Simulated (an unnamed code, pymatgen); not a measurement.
# Simulating diffraction from CdPb2

Wanted: positions, intensities and indices of the lines of CdPb2. A made-up structure: cell and coordinates come from a PBE relaxation of a made-up starting structure.

Library: pymatgen 2026.9.24; kinematic powder X-ray diffraction, neutral independent atoms without anomalous dispersion, Lorentz-polarisation factor of an unpolarised beam without monochromator.

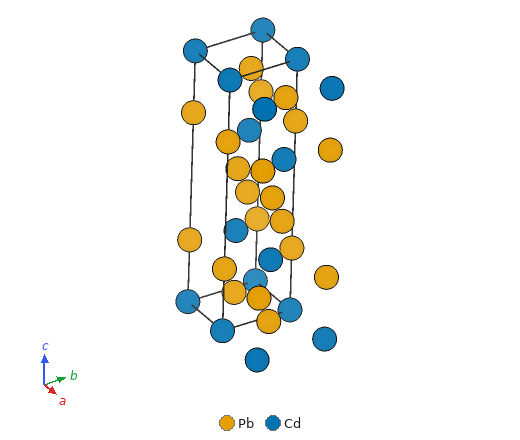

The cell (lead yellow, cadmium blue).

## Run 1: Fe Kα (mean) X-rays, λ = 1.93735 Å

Contents of run.py:

```python
from pymatgen.analysis.diffraction.xrd import XRDCalculator
from pymatgen.core import Lattice, Structure

s = Structure.from_spacegroup(
    "R-3m", Lattice.hexagonal(5.10258, 12.86325),
    ["Pb", "Cd"],
    [[1/3, 2/3, 0.91319],
     [0, 0, 0]], tol=1e-3)
print(s.composition.formula, "|", len(s), "sites | density %.3f g/cm^3" % s.density)
calc = XRDCalculator(wavelength="FeKa")
pat = calc.get_pattern(s, two_theta_range=(10, 80))
print("two_theta,d_spacing,intensity,reflections")
for tt, d, i, hkls in zip(pat.x, pat.d_hkls, pat.y, pat.hkls):
    if i < 0.1:
        continue
    print(f"{tt:.3f},{d:.4f},{i:.2f}," + " ".join("(" + " ".join(map(str, h["hkl"])) + ")x%d" % h["multiplicity"] for h in hkls))
```

```console
$ python run.py
```

```text
Cd3 Pb6 | 9 sites | density 9.048 g/cm^3
two_theta,d_spacing,intensity,reflections
26.114,4.2878,3.66,(0 0 0 3)x2
26.804,4.1792,20.02,(1 0 -1 1)x12
30.848,3.6421,76.16,(1 0 -1 2)x12
43.745,2.6002,100.00,(1 0 -1 4)x12
44.628,2.5513,95.29,(2 -1 -1 0)x6
51.658,2.2233,5.81,(1 0 -1 5)x12
52.439,2.1925,3.34,(2 -1 -1 3)x12
52.826,2.1776,3.27,(2 0 -2 1)x12
53.723,2.1439,5.95,(0 0 0 6)x2
55.235,2.0896,16.89,(2 0 -2 2)x12
64.271,1.8211,33.97,(2 0 -2 4)x12
69.626,1.6967,0.23,(1 0 -1 7)x12
70.608,1.6762,2.34,(2 0 -2 5)x12
71.583,1.6563,2.67,(3 -1 -2 1)x24
72.339,1.6413,16.05,(2 -1 -1 6)x12
73.626,1.6166,15.69,(3 -1 -2 2)x24
79.746,1.5110,19.01,(1 0 -1 8)x12
```

It took 1.7 s on 4 threads of Arm Neoverse V1 (shared host), peak memory 0.16 GiB.

17 lines are printed; the strongest is 104 at 43.74° (d = 2.600 Å).

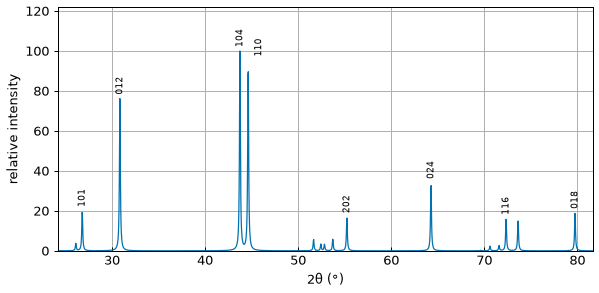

## Run 2: Fe Kα (mean) X-rays, λ = 1.93735 Å

Changes to run.py:

```diff
@@ -7 +7 @@
-    [[1/3, 2/3, 0.91319],
+    [[1/3, 2/3, 0.91506],
```

```console
$ python run.py
```

```text
Cd3 Pb6 | 9 sites | density 9.048 g/cm^3
two_theta,d_spacing,intensity,reflections
26.114,4.2878,4.89,(0 0 0 3)x2
26.804,4.1792,18.44,(1 0 -1 1)x12
30.848,3.6421,75.96,(1 0 -1 2)x12
43.745,2.6002,100.00,(1 0 -1 4)x12
44.628,2.5513,94.85,(2 -1 -1 0)x6
51.658,2.2233,4.17,(1 0 -1 5)x12
52.439,2.1925,4.53,(2 -1 -1 3)x12
52.826,2.1776,3.00,(2 0 -2 1)x12
53.723,2.1439,6.03,(0 0 0 6)x2
55.235,2.0896,16.85,(2 0 -2 2)x12
64.271,1.8211,33.97,(2 0 -2 4)x12
69.626,1.6967,0.67,(1 0 -1 7)x12
70.608,1.6762,1.67,(2 0 -2 5)x12
71.583,1.6563,2.45,(3 -1 -2 1)x24
72.339,1.6413,16.28,(2 -1 -1 6)x12
73.626,1.6166,15.65,(3 -1 -2 2)x24
79.746,1.5110,19.29,(1 0 -1 8)x12
```

It took 1.7 s on 4 threads of Arm Neoverse V1 (shared host), peak memory 0.16 GiB.

17 lines are printed; the strongest is 104 at 43.74° (d = 2.600 Å), with the Pb site 1 moved along a free direction, symmetry kept, shift (Å) = 0.0241.

## Run 3: Fe Kα (mean) X-rays, λ = 1.93735 Å

Changes to run.py:

```diff
@@ -7 +7 @@
-    [[1/3, 2/3, 0.91506],
+    [[1/3, 2/3, 0.91694],
```

```console
$ python run.py
```

```text
Cd3 Pb6 | 9 sites | density 9.048 g/cm^3
two_theta,d_spacing,intensity,reflections
26.114,4.2878,6.32,(0 0 0 3)x2
26.804,4.1792,16.98,(1 0 -1 1)x12
30.848,3.6421,75.91,(1 0 -1 2)x12
43.745,2.6002,100.00,(1 0 -1 4)x12
44.628,2.5513,94.73,(2 -1 -1 0)x6
51.658,2.2233,2.80,(1 0 -1 5)x12
52.439,2.1925,5.92,(2 -1 -1 3)x12
52.826,2.1776,2.75,(2 0 -2 1)x12
53.723,2.1439,6.05,(0 0 0 6)x2
55.235,2.0896,16.83,(2 0 -2 2)x12
64.271,1.8211,33.97,(2 0 -2 4)x12
69.626,1.6967,1.34,(1 0 -1 7)x12
70.608,1.6762,1.11,(2 0 -2 5)x12
71.583,1.6563,2.24,(3 -1 -2 1)x24
72.339,1.6413,16.33,(2 -1 -1 6)x12
73.626,1.6166,15.64,(3 -1 -2 2)x24
79.746,1.5110,19.36,(1 0 -1 8)x12
```

Run time: 1.7 s on 4 threads of Arm Neoverse V1, with other jobs on the host, peak memory 0.16 GiB.

17 lines are printed; the strongest is 104 at 43.74° (d = 2.600 Å), with the Pb site 1 moved along a free direction, symmetry kept, shift (Å) = 0.0482.

## Run 4: Fe Kα (mean) X-rays, λ = 1.93735 Å

Changes to run.py:

```diff
@@ -7 +7 @@
-    [[1/3, 2/3, 0.91694],
+    [[1/3, 2/3, 0.92068],
```

```console
$ python run.py
```

```text
Cd3 Pb6 | 9 sites | density 9.048 g/cm^3
two_theta,d_spacing,intensity,reflections
26.114,4.2878,9.81,(0 0 0 3)x2
26.804,4.1792,14.41,(1 0 -1 1)x12
30.848,3.6421,76.24,(1 0 -1 2)x12
43.745,2.6002,100.00,(1 0 -1 4)x12
44.628,2.5513,95.48,(2 -1 -1 0)x6
51.658,2.2233,0.90,(1 0 -1 5)x12
52.439,2.1925,9.31,(2 -1 -1 3)x12
52.826,2.1776,2.32,(2 0 -2 1)x12
53.723,2.1439,5.91,(0 0 0 6)x2
55.235,2.0896,16.91,(2 0 -2 2)x12
64.271,1.8211,33.97,(2 0 -2 4)x12
69.626,1.6967,3.38,(1 0 -1 7)x12
70.608,1.6762,0.34,(2 0 -2 5)x12
71.583,1.6563,1.88,(3 -1 -2 1)x24
72.339,1.6413,15.96,(2 -1 -1 6)x12
73.626,1.6166,15.71,(3 -1 -2 2)x24
79.746,1.5110,18.90,(1 0 -1 8)x12
```

Time and hardware: 1.8 s on 4 threads of Arm Neoverse V1, on a shared host, peak memory 0.16 GiB.

17 lines are printed; the strongest is 104 at 43.74° (d = 2.600 Å), with the Pb site 1 moved along a free direction, symmetry kept, shift (Å) = 0.0964.

**Reading.** The cell of run 1 is trigonal, R-3m. All indices obey -h+k+l=3n, so the lattice is rhombohedrally centred (R). The space group sets no further condition on zones or rows. Absences alone leave R3, R-3, R32, R3m and R-3m; intensities must choose among them. pymatgen writes hexagonal indices with four numbers and prints one member of each family of equal d, which need not be the member that the centring allows; its multiplicities count absent members too.

[Logs are printed without paths, hosts, clocks, repeated set-up lines and the standing remarks that a program may print on its own settings, such as how far it seeks lower states.]

[A formula made up here can match a known compound.]
